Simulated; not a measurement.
A series of calculations on C2H8O2Si

## 1. Relaxation

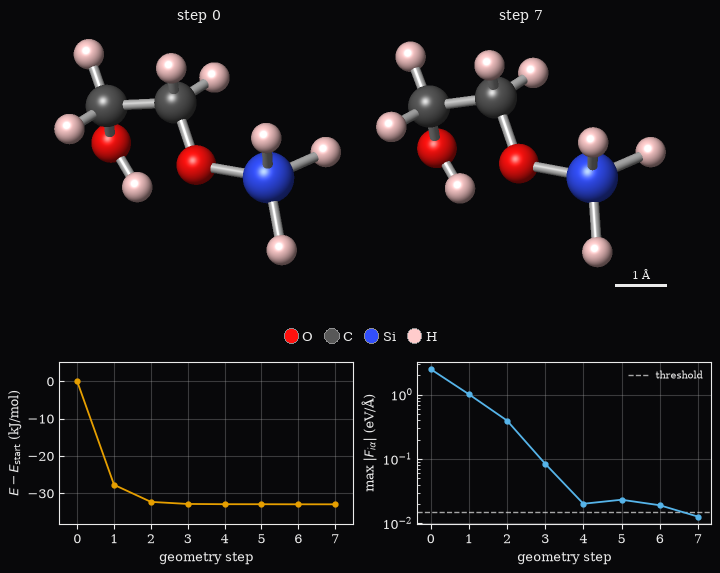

First and last geometry of a relaxation of C2H8O2Si, with the history of the run. A ball-and-stick model, seen from a free direction.

The run was meant to prepare an end point of a later path (torsion) calculation, from a guessed geometry; whether the relaxed structure still is that end point isn't judged here.

Method: RKS r2SCAN-D4/def2-SVP.

The input:
```yaml
crystal:
  periodic: [false, false, false]
  atoms:
    - { symbol: O, position_ang: [-1.0755, -2.0864, 0.6729] }
    - { symbol: C, position_ang: [0.1863, -1.8093, 0.1575] }
    - { symbol: C, position_ang: [0.5091, -0.3259, 0.2891] }
    - { symbol: O, position_ang: [-0.3271, 0.4368, -0.4681] }
    - { symbol: Si, position_ang: [-0.2269, 2.0744, -0.5269] }
    - { symbol: H, position_ang: [-1.687, -1.3482, 0.2375] }
    - { symbol: H, position_ang: [0.2284, -2.1079, -0.8892] }
    - { symbol: H, position_ang: [0.9297, -2.4142, 0.7118] }
    - { symbol: H, position_ang: [0.4734, -0.0204, 1.401] }
    - { symbol: H, position_ang: [1.5642, -0.156, -0.0385] }
    - { symbol: H, position_ang: [-1.3109, 2.6664, -1.3277] }
    - { symbol: H, position_ang: [1.1201, 2.4168, -1.0607] }
    - { symbol: H, position_ang: [-0.3633, 2.6392, 0.8561] }
basis:
  gaussian: { orbitals: def2-SVP }
hamiltonian:
  xc: r2scan
  dispersion: d4
relax:
  f_tol: 0.015
  max_steps: 40
output:
  orbitals: {}
```

Launched with:
```bash
dft run input.yaml --threads 2 --pin off --max-ram 3072MiB --backend cpu --events-out ev --progress --plain --runs-dir out
```

Question: Did the run converge, and what did it change?

Answer: It converged. The largest move after the best rigid fit is that of H11, 0.15 Å. By element the largest moves are H 0.15 Å, O 0.14 Å, C 0.10 Å, Si 0.04 Å. Near-neighbour distances that change, for instance: O1–H6 1.053 → 0.970 Å, C3–O4 1.362 → 1.424 Å, C3–H9 1.154 → 1.108 Å, O4–Si5 1.642 → 1.671 Å. Bond angles that change, for instance: O4–Si5–H11 112.1° → 106.2°, C2–C3–O4 111.5° → 106.9°, H11–Si5–H13 106.4° → 110.3°. After 7 geometry steps the energy has fallen by 32.9 kJ/mol. The largest force component goes from 2.5 to 0.013 eV/Å.

## 2. Relaxation

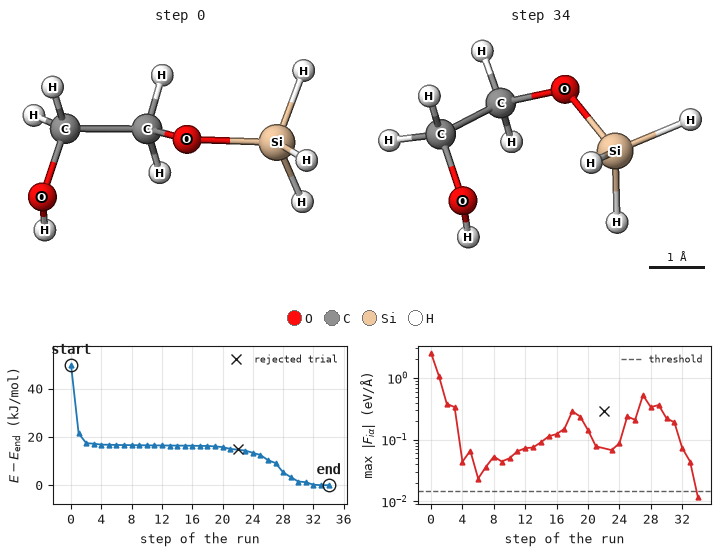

First and last geometry of a relaxation of C2H8O2Si, with the history of the run. A ball-and-stick model, seen at a tilt.

The run was meant to prepare an end point of a later path (torsion) calculation, from a guessed geometry; whether the relaxed structure still is that end point isn't judged here.

All numbers below come from an electronic-structure code, RKS r2SCAN-D4/def2-SVP.

Input
```yaml
crystal:
  periodic: [false, false, false]
  atoms:
    - { symbol: O, position_ang: [-1.0755, -2.0864, 0.6729] }
    - { symbol: C, position_ang: [0.1863, -1.8093, 0.1575] }
    - { symbol: C, position_ang: [0.26045, -2.18276, -1.31797] }
    - { symbol: O, position_ang: [0.12073, -3.52479, -1.50163] }
    - { symbol: Si, position_ang: [0.15256, -4.22646, -2.9855] }
    - { symbol: H, position_ang: [-1.687, -1.3482, 0.2375] }
    - { symbol: H, position_ang: [0.94048, -2.35929, 0.71896] }
    - { symbol: H, position_ang: [0.38731, -0.72865, 0.29015] }
    - { symbol: H, position_ang: [-0.5335, -1.58802, -1.90691] }
    - { symbol: H, position_ang: [1.24867, -1.85407, -1.72393] }
    - { symbol: H, position_ang: [-0.13115, -5.66943, -2.92112] }
    - { symbol: H, position_ang: [1.48614, -3.9401, -3.58229] }
    - { symbol: H, position_ang: [-0.91174, -3.62258, -3.85318] }
basis:
  gaussian: { orbitals: def2-SVP }
hamiltonian:
  xc: r2scan
  dispersion: d4
relax:
  f_tol: 0.015
  max_steps: 40
```

Launched with:
```bash
dft run input.yaml --threads 2 --pin off --max-ram 3072MiB --backend cpu --events-out ev --progress --plain --runs-dir out
```

Question: Did the run converge, and what did it change?

Answer: It converged. The energy falls by 49.8 kJ/mol in 33 accepted moves (34 points after the start). Largest force component: 2.5 eV/Å at the start, 0.012 eV/Å at the end. The line search rejected the trial step at point 22 of the run, counted from 0. The atom that moves furthest after the best rigid fit is H11 (1.38 Å). Largest moves by element: H 1.38 Å, O 1.30 Å, C 0.66 Å, Si 0.43 Å. Among the contacts that change: O1–H6 1.053 → 0.968 Å, C3–O4 1.362 → 1.404 Å, C3–H9 1.154 → 1.113 Å, O4–Si5 1.642 → 1.674 Å. Among the angles between lasting bonds that change: C2–O1–H6 103.5° → 108.0°, H11–Si5–H12 112.3° → 108.1°, H11–Si5–H13 106.4° → 110.4°. Among other motions, groups turn about C3–O4 by about 120°, O4–Si5 by about 90°. Cost: 2.6 min on 2 threads of Arm Neoverse V1, with other jobs on the host, peak memory 0.17 GiB.

| step | E − E(0), kJ/mol | largest force component, eV/Å | note |
| --- | --- | --- | --- |
| 0 | 0.00 | 2.5358 |  |
| 1 | -28.35 | 1.0756 |  |
| 2 | -32.37 | 0.3823 |  |
| 3 | -32.62 | 0.3369 |  |
| 4 | -33.00 | 0.0440 |  |
| 5 | -33.06 | 0.0666 |  |
| 6 | -33.14 | 0.0235 |  |
| 7 | -33.19 | 0.0365 |  |
| 8 | -33.21 | 0.0534 |  |
| 9 | -33.25 | 0.0443 |  |
| 10 | -33.29 | 0.0502 |  |
| 11 | -33.32 | 0.0650 |  |
| 13 | -33.37 | 0.0749 |  |
| 14 | -33.41 | 0.0909 |  |
| 15 | -33.43 | 0.1136 |  |
| 16 | -33.46 | 0.1236 |  |
| 18 | -33.55 | 0.2888 |  |
| 19 | -33.72 | 0.2371 |  |
| 20 | -34.02 | 0.1426 |  |
| 21 | -34.75 | 0.0782 |  |
| 23 | -35.46 | 0.0679 |  |
| 24 | -36.39 | 0.0876 |  |
| 25 | -37.30 | 0.2382 |  |
| 26 | -39.41 | 0.2096 |  |
| 28 | -44.48 | 0.3366 |  |
| 29 | -46.45 | 0.3647 |  |
| 30 | -48.29 | 0.2216 |  |
| 31 | -48.55 | 0.1917 |  |
| 33 | -49.80 | 0.0444 |  |
| 34 | -49.82 | 0.0117 |  |

## 3. Path

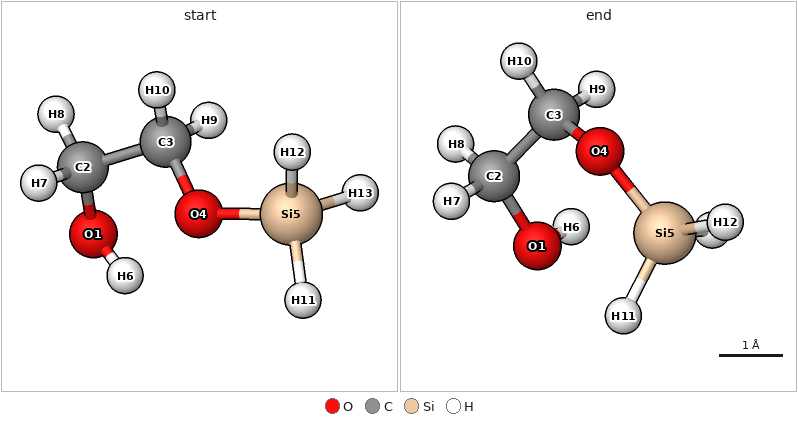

The two relaxed end points of a path for C₂H₈O₂Si. A ball-and-stick model, seen at a tilt.

All numbers below come from RKS r2SCAN-D4/def2-SVP.

Run with 7 movable images; climbing image; force threshold 0.05 eV/Å; iteration limit 54.

Start:
```xyz
13

O    -1.1499   -1.9842    0.6239
C     0.1664   -1.8070    0.1687
C     0.6008   -0.3637    0.3184
O    -0.3250    0.4266   -0.4203
Si   -0.2414    2.0940   -0.4910
H    -1.6668   -1.2976    0.1752
H     0.2827   -2.1016   -0.8965
H     0.8246   -2.4574    0.7685
H     0.5774   -0.0760    1.3883
H     1.6328   -0.2225   -0.0600
H    -1.3746    2.5298   -1.3479
H     1.0585    2.5329   -1.0872
H    -0.3648    2.6920    0.8748
```

End:
```xyz
13

O    -1.3213   -0.9151    0.1264
C    -0.0259   -1.4655   -0.0268
C     1.0451   -0.4616    0.3560
O     0.9768    0.7042   -0.4237
Si   -0.3216    1.7556   -0.5282
H    -1.4747   -0.7681    1.0705
H     0.0738   -1.7182   -1.0947
H     0.1047   -2.4007    0.5548
H     0.9426   -0.2158    1.4366
H     2.0461   -0.9093    0.2210
H    -1.3185    1.3890   -1.5725
H     0.2856    3.0648   -0.9071
H    -0.9921    1.9059    0.8025
```

**What barrier does the band find between them, and by what path?**

Forward barrier 0.186 eV, backward barrier 0.193 eV, with image 3 at the top; the reaction energy is −0.007 eV. The motion is a rotation about the O1–C2 bond by about 115°, with a turn of about 120° about C3–O4, with a turn of about 95° about O4–Si5. No bond forms or breaks between the ends. Among the angles between lasting bonds that change up to the highest image: O1–C2–H7 112.1° → 107.8°, O1–C2–H8 108.0° → 111.8°. The band converged in 16 iterations, with a climbing image at the top.

Energies of the converged images:

```tsv
image	path (Å)	E (eV)
0	0.00	0.000
1	0.40	0.011
2	0.80	0.119
3	1.20	0.186
4	1.97	0.163
5	2.73	0.153
6	3.50	0.117
7	4.27	0.045
8	5.03	-0.007
```

The geometry at the top of the path:

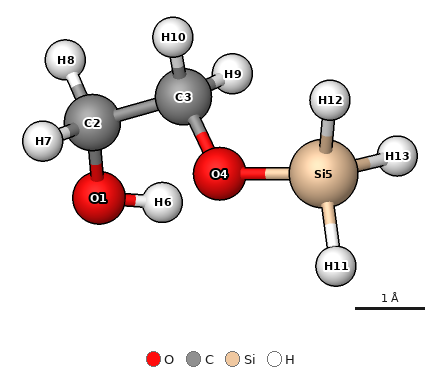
